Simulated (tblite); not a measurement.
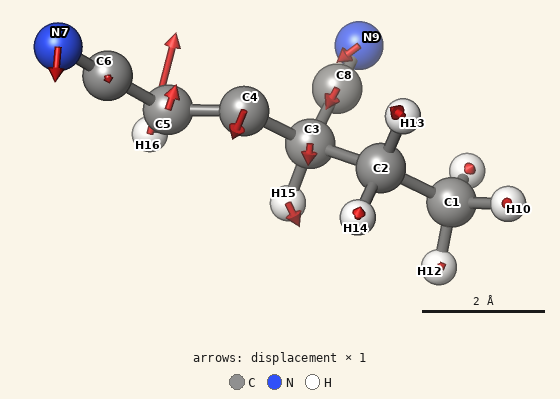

This is a relaxation of C₇H₇N₂ (multiplicity 2). The starting structure is drawn; red arrows show the displacements, at their true length. The two geometries are superimposed by the best rigid fit.

The picture is a ball-and-stick view, seen from a free direction.

The calculation used tblite, GFN2-xTB geometry optimisation, gas phase. 

Which element moves most?

Answer. Hydrogen: up to 1.76 Å, against 0.60 Å for carbon.

Describe the change and its energy.

Answer. Over 123 geometry steps the energy falls by 61.5 kJ/mol. The atom that moves furthest after the best rigid fit is an H atom (1.76 Å). By element the largest moves are H 1.76 Å, C 0.60 Å, N 0.60 Å. Among the contacts that change: C–H 1.141 → 1.087 Å, C–N 1.179 → 1.145 Å, C–C 1.490 → 1.523 Å, C–C 1.447 → 1.415 Å. Among the angles between lasting bonds that change: C–C–C 123.0° → 143.6°, C–C–C 113.7° → 107.2°, C–C–H 119.6° → 113.2°. Groups turn about C–C by about 80°. Cost: 0.76 s on 1 thread of Arm Neoverse V1 (shared host).
